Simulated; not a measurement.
# States layer by layer in three layers of 2H-VSSe

The density of states of three layers of 2H-VSSe, projected onto the atoms of each layer (PBE+U-D3(BJ), 18 × 18 k-points in the plane). Symbols along the top name the layers, the dashed line is the Fermi level. The brightest or darkest 1 % of values share one colour.

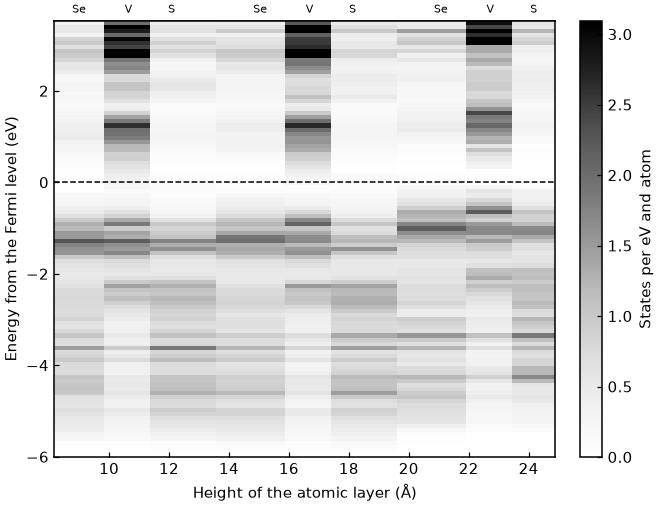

Within 1 eV of the Fermi level the V layers at 10.7 and 16.7 Å have the most states, 0.80 per eV and atom, and the S layer at 12.1 Å the fewest, 0.21. Only some of the empty bands were computed, so the map stops below the last of them and may lack states near its top. The sheet is a model: the run doesn't tell whether it can be made.

Run time: 5.1 min on 4 threads of Intel Xeon Platinum 8488C (Sapphire Rapids), shared host (SCF, bands and DOS, PBE+U-D3(BJ), spin-polarised, VSeS, 9 atoms, k-mesh 18×18×1, cutoff 420 eV).
